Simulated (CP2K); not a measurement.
# PM6 run of BH5O (SMILES [BH3-][OH2+])

What is the vertical ionisation energy of BH5O at PM6? 

Program for the calculation: CP2K 2026.2.

3 further runs of the same task are left out: 3 set aside as unsound or not needed.

### 1 The system as given

BH5O: 7 atoms, total charge 0, spin state singlet. As SMILES, `[BH3-][OH2+]`. Geometry: relaxed at GFN2-xTB.

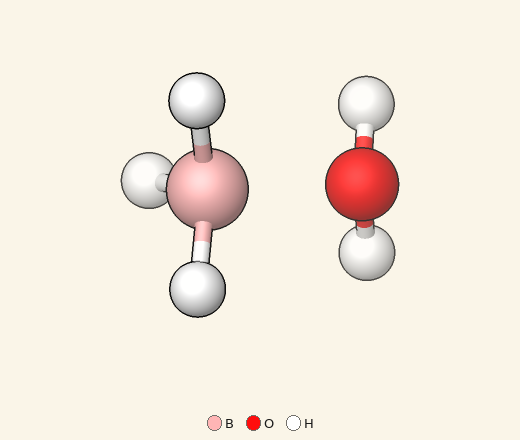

Viewed from a chosen angle; boron pink, oxygen red, hydrogen white.

### 2 Energy and forces at PM6

File molecule.xyz:

```xyz
7

B     -0.308190    -0.519020    -0.314760
O      0.369600     0.587570     0.782700
H      0.264380    -1.527310    -0.086500
H     -1.456380    -0.524370    -0.033360
H     -0.071120    -0.054400    -1.386660
H     -0.083440     1.403500     0.548770
H      1.285140     0.634040     0.489810
```

File job.inp:

```
&GLOBAL
    PROJECT job
    RUN_TYPE ENERGY_FORCE
    PRINT_LEVEL MEDIUM
&END GLOBAL

&FORCE_EVAL
    METHOD QUICKSTEP
    &DFT
        CHARGE 0
        MULTIPLICITY 1
        &QS
            METHOD PM6
            EPS_DEFAULT 1.0E-10
            &SE
                &COULOMB
                    CUTOFF [angstrom] 50
                    RC_RANGE [angstrom] 0
                &END COULOMB
                &EXCHANGE
                    CUTOFF [angstrom] 50
                    RC_RANGE [angstrom] 0
                &END EXCHANGE
            &END SE
        &END QS
        &POISSON
            PERIODIC NONE
            POISSON_SOLVER ANALYTIC
        &END POISSON
        &SCF
            SCF_GUESS ATOMIC
            EPS_SCF 1.0E-07
            MAX_SCF 100
            ADDED_MOS 8
            &DIAGONALIZATION
                ALGORITHM STANDARD
            &END DIAGONALIZATION
            &MIXING
                METHOD DIRECT_P_MIXING
                ALPHA 0.4
            &END MIXING
        &END SCF
        &PRINT
            &MOMENTS
                PERIODIC F
                REFERENCE COM
                MAX_MOMENT 1
            &END MOMENTS
            &MO ON
                ENERGIES T
                OCCUPATION_NUMBERS T
                NDIGITS 6
                &EACH
                    QS_SCF 0
                &END EACH
                ADD_LAST NUMERIC
            &END MO
            &HIRSHFELD OFF
            &END HIRSHFELD
        &END PRINT
    &END DFT
    &SUBSYS
        &CELL
            ABC [angstrom] 10.7 10.9 10.2
            PERIODIC NONE
        &END CELL
        &TOPOLOGY
            COORD_FILE_NAME molecule.xyz
            COORD_FILE_FORMAT XYZ
            &CENTER_COORDINATES
            &END CENTER_COORDINATES
        &END TOPOLOGY
    &END SUBSYS
    &PRINT
        &FORCES ON
        &END FORCES
    &END PRINT
&END FORCE_EVAL
```

Started as:

```console
OMP_NUM_THREADS=1 cp2k.psmp -i job.inp > job.out 2>&1
```

The program printed:

```text
CP2K| version string:                                       CP2K version 2026.2
[...]
 GLOBAL| Method name                                                        CP2K
[...]
 GLOBAL| Run type                                                   ENERGY_FORCE
[...]
 *** WARNING in qs_environment.F:2210 :: More added MOs requested than     ***
 *** available. The full set of unoccupied MOs will be used. Use           ***
 *** 'ADDED_MOS -1' to always use all available MOs and to get rid of this ***
[...]
                             - Atoms:                                          7
[...]
                             - Spherical basis functions:                     13
[...]
 Number of electrons:                                                         14
[...]
     1 P_Mix/Diag. 0.40E+00    0.0     0.76768552       -11.7725307335 -1.18E+01
[...]
    17 DIIS/Diag.  0.67E-07    0.0     0.00000008       -15.2394852526 -4.62E-14
  *** SCF run converged in    17 steps ***
  Core-core repulsion energy [eV]:                            520.61168687169470
  Core Hamiltonian energy [eV]:                              -665.26280429052258
  Two-electron integral energy [eV]:                         -540.07273113243104
  Electronic energy [eV]:                                    -935.29916985673822
  Total energy [eV]:                                         -414.68748298504346
  Atomic reference energy [eV]:                               412.66270485918523
  Heat of formation [kcal/mol]:                               -46.69249651977465
[...]
 SE_DIPOLE| Moment [Debye]         -2.10959909      -3.64108481      -1.06527261
 SE_DIPOLE| Derivative [a.u.]       0.00000000       0.00000000       0.00000000
 ENERGY| Total FORCE_EVAL ( QS ) energy [hartree]            -15.239485252607953
 FORCES| Atomic forces [hartree/bohr]
 FORCES|   Atom     x               y               z               |f|
 FORCES|      1  3.99451684E-03  6.95388015E-03  5.54938934E-05   8.01970657E-03
 FORCES|      2 -1.77645824E-02 -3.08102148E-02 -7.09816896E-03   3.62661512E-02
 FORCES|      3  3.33505412E-03 -1.70517531E-04  4.80369375E-03   5.85039621E-03
 FORCES|      4 -1.37780433E-03  2.63822447E-03  4.95887073E-03   5.78350863E-03
 FORCES|      5  1.67499065E-03  2.63457093E-03  3.18951762E-03   4.46313570E-03
 FORCES|      6 -8.92896383E-04  1.29543309E-02 -2.63043484E-03   1.32488166E-02
 FORCES|      7  1.10307215E-02  5.79972582E-03 -3.27897219E-03   1.28866324E-02
 FORCES| Sum    -7.63278329E-17 -2.01227923E-16 -2.12503626E-16
 FORCES| Total atomic force                                       3.02450667E-16
[...]
```

Run time: 1.1 s. Hardware: 1 thread of Intel Xeon Platinum 8375C at 2.90GHz (Ice Lake), shared host; peak memory 0.18 GiB.

### 3 The doublet cation at the same level

molecule.xyz is that of step 2.

File calc.inp:

```
&GLOBAL
  PROJECT_NAME calc
  RUN_TYPE ENERGY_FORCE
  PRINT_LEVEL MEDIUM
&END GLOBAL

&FORCE_EVAL
  METHOD QS
  &DFT
    CHARGE 1
    MULTIPLICITY 2
    UKS T
    &QS
      METHOD PM6
      EPS_DEFAULT 1.0E-10
      &SE
        &COULOMB
          CUTOFF [angstrom] 50
          RC_RANGE [angstrom] 0
        &END COULOMB
        &EXCHANGE
          CUTOFF [angstrom] 50
          RC_RANGE [angstrom] 0
        &END EXCHANGE
      &END SE
    &END QS
    &POISSON
      PERIODIC NONE
      POISSON_SOLVER ANALYTIC
    &END POISSON
    &SCF
      SCF_GUESS ATOMIC
      EPS_SCF 1.0E-07
      MAX_SCF 80
      ADDED_MOS 4
      &DIAGONALIZATION
        ALGORITHM STANDARD
      &END DIAGONALIZATION
      &MIXING
        METHOD DIRECT_P_MIXING
        ALPHA 0.4
      &END MIXING
    &END SCF
    &PRINT
      &MOMENTS
        PERIODIC F
        REFERENCE COM
        MAX_MOMENT 1
      &END MOMENTS
      &MO ON
        ENERGIES T
        OCCUPATION_NUMBERS T
        NDIGITS 6
        &EACH
          QS_SCF 0
        &END EACH
        ADD_LAST NUMERIC
      &END MO
      &HIRSHFELD OFF
      &END HIRSHFELD
    &END PRINT
  &END DFT
  &SUBSYS
    &CELL
      ABC 10.7 10.9 10.2
      PERIODIC NONE
    &END CELL
    &TOPOLOGY
      COORD_FILE_NAME molecule.xyz
      COORD_FILE_FORMAT XYZ
      &CENTER_COORDINATES
      &END CENTER_COORDINATES
    &END TOPOLOGY
  &END SUBSYS
  &PRINT
    &FORCES ON
    &END FORCES
  &END PRINT
&END FORCE_EVAL
```

Started as:

```console
OMP_NUM_THREADS=1 cp2k.psmp -i calc.inp -o calc.out
```

The program printed:

```text
CP2K| version string:                                       CP2K version 2026.2
[...]
 GLOBAL| Method name                                                        CP2K
[...]
 GLOBAL| Run type                                                   ENERGY_FORCE
[...]
                             - Atoms:                                          7
[...]
                             - Spherical basis functions:                     13
[...]
 Number of electrons:                                                          7
[...]
     1 P_Mix/Diag. 0.40E+00    0.0     0.37685970       -11.3661411353 -1.14E+01
[...]
    33 DIIS/Diag.  0.25E-06    0.0     0.00000004       -14.8481372630 -2.98E-12
  *** SCF run converged in    33 steps ***
  Core-core repulsion energy [eV]:                            520.61168687169470
  Core Hamiltonian energy [eV]:                              -644.17212062785222
  Two-electron integral energy [eV]:                         -560.95585772540392
  Electronic energy [eV]:                                    -924.65004949055424
  Total energy [eV]:                                         -404.03836261885948
  Atomic reference energy [eV]:                               412.66270485918523
  Heat of formation [kcal/mol]:                               198.88207250908798
[...]
 SE_DIPOLE| Moment [Debye]         -0.80748886      -1.35228575       2.65324465
 SE_DIPOLE| Derivative [a.u.]       0.00000000       0.00000000       0.00000000
 ENERGY| Total FORCE_EVAL ( QS ) energy [hartree]            -14.848137263019622
 FORCES| Atomic forces [hartree/bohr]
 FORCES|   Atom     x               y               z               |f|
 FORCES|      1 -1.23968802E-02 -8.79552455E-03  1.04751495E-01   1.05848569E-01
 FORCES|      2 -2.70326459E-02 -4.59381928E-02 -3.69301268E-02   6.48453218E-02
 FORCES|      3  2.78632485E-02 -4.97602575E-03 -2.03240899E-02   3.48452304E-02
 FORCES|      4 -1.41349456E-02  2.05622754E-02 -1.58483520E-02   2.95596704E-02
 FORCES|      5  6.67924405E-03  5.17021854E-03 -4.28052226E-02   4.36306148E-02
 FORCES|      6 -3.30710746E-03  2.42649188E-02  6.20453234E-03   2.52630059E-02
 FORCES|      7  2.23290866E-02  9.71233033E-03  4.95176370E-03   2.48482883E-02
 FORCES| Sum    -2.42861287E-17 -1.38777878E-17 -1.50920942E-16
 FORCES| Total atomic force                                       1.53491172E-16
[...]
```

Wall time 1.2 s (1 thread of Intel Xeon Platinum 8375C at 2.90GHz (Ice Lake), shared host); peak memory 0.18 GiB.

### 4 Outcome

Level: PM6.

| quantity | value |
| --- | --- |
| singlet BH5O: total energy | -15.23949 Eh |
| singlet BH5O: dipole moment | 4.34 D |
| singlet BH5O: HOMO energy | -10.81 eV |
| singlet BH5O: LUMO energy | 0.77 eV |
| singlet BH5O: HOMO–LUMO gap | 11.58 eV |
| singlet BH5O: heat of formation at this unrelaxed shape | -46.7 kcal/mol |
| singlet BH5O: largest force on an atom | 1.865 eV/Å |
| doublet cation: total energy | -14.84814 Eh |
| doublet cation: HOMO energy (highest over α and β) | -17.34 eV |
| doublet cation: LUMO energy (lowest over α and β) | -10.49 eV |
| doublet cation: heat of formation at this unrelaxed shape | 198.9 kcal/mol |
| doublet cation: largest force on an atom | 5.443 eV/Å |
| vertical ionisation energy (to the doublet cation) | 10.649 eV |

**Reading.** Removing an electron at fixed nuclei costs 10.65 eV (1027 kJ/mol). The largest force (singlet BH5O) is 1.86 eV/Å: the shape isn't a stationary point for this species at this level.
